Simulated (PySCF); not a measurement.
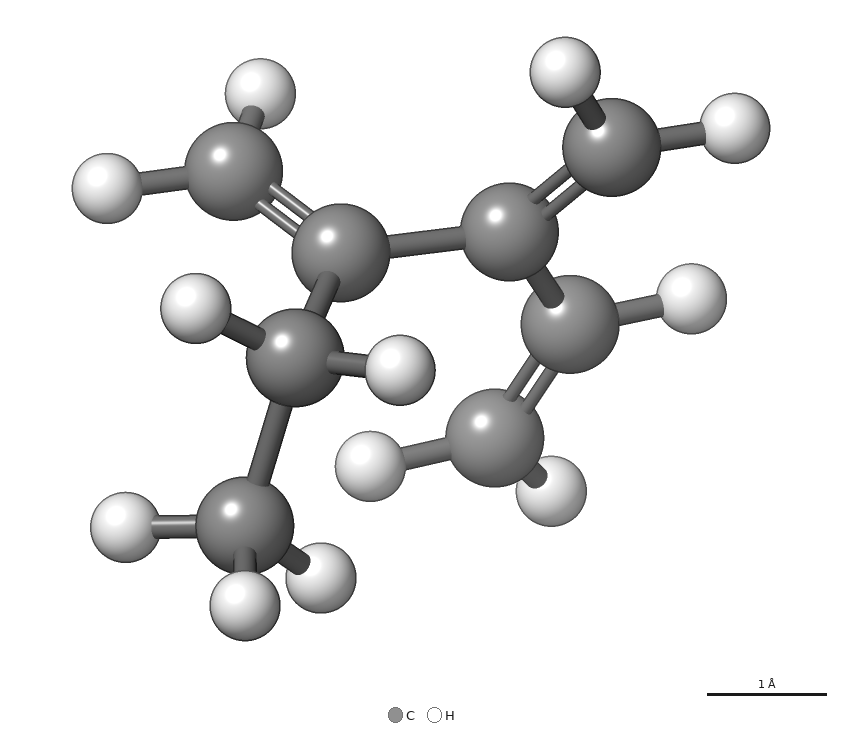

Rendered structure (ball-and-stick style). Multiple sticks mark multiple bonds (one Kekulé form).

Geometry: a frame of a GFN2-xTB molecular-dynamics simulation, not a minimum.

Description:

The molecule is C8H12. SMILES: `C=CC(=C)C(=C)CC`. It has no ring. Among its groups: alkene. Coordination: 6 C trigonal planar; 2 C tetrahedral.

Cost: the PBE0/pcSseg-1 NMR shielding run behind this (20 atoms in its input) took 28 s of wall time on one thread of Arm Neoverse V1, with a peak memory of 0.95 GiB. The host was shared with other jobs, which can slow a run.
